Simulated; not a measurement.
System: ZnGa₂O₂, space group I4/mcm (No. 140), 10 atoms in the cell.

```
Zn Ga O
1.0
    -3.37065    3.37065    3.77254
     3.37065   -3.37065    3.77254
     3.37065    3.37065   -3.77254
Zn Ga O
2 4 4
Direct
  0.25000 0.25000 0.00000
  0.75000 0.75000 0.00000
  0.84172 0.34172 0.18344
  0.34172 0.15828 0.50000
  0.15828 0.65828 0.81656
  0.65828 0.84172 0.50000
  0.36404 0.86404 0.22809
  0.86404 0.63596 0.50000
  0.63596 0.13596 0.77191
  0.13596 0.36404 0.50000
```

DFT PBE, scalar-relativistic, plane waves, PAW, no spin polarisation, 8×8×8 k mesh.

What will the band structure and density of states look like? The path is Γ–X–P–N–Γ–M–S|S0–Γ|X–R|G–M.

A metal: 3 bands cross the Fermi level along this path. The last band that the electron count would fill rises to 0.56 eV above the Fermi level between S0 and Γ, leaving holes there, and the next band dips to 0.58 eV below it at M, holding electrons: an overlap of 1.14 eV. Bands cross the Fermi level on Γ–X, X–P, N–Γ, Γ–M, S0–Γ and X–R, and not on P–N, M–S and G–M. At M the nearest levels lie 0.58 eV below and 1.04 eV above the Fermi level.

The structure is an invented one, so it need not be a known or stable phase.

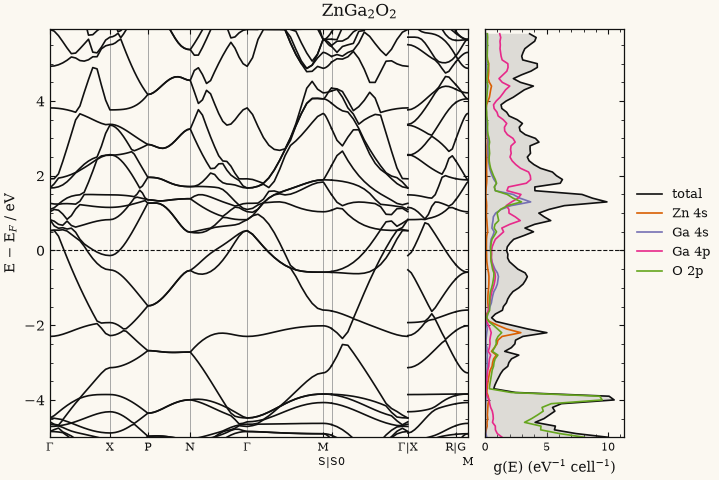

Band structure and density of states. Energies are counted from the Fermi level. The partial curves are projected on Löwdin-orthogonalised atomic shells.

The PBE single point behind this (10 atoms in its input) took 3.8 min of wall time on one thread of Intel Xeon at 2.7 GHz, with a peak memory of 1.2 GiB. Launch command: `dft run input.yaml --threads 1 --pin off --max-ram 2560MiB --backend cpu --events-out ev --progress --plain --runs-dir out`. The host was shared, so the time is rough. The program was a development build.
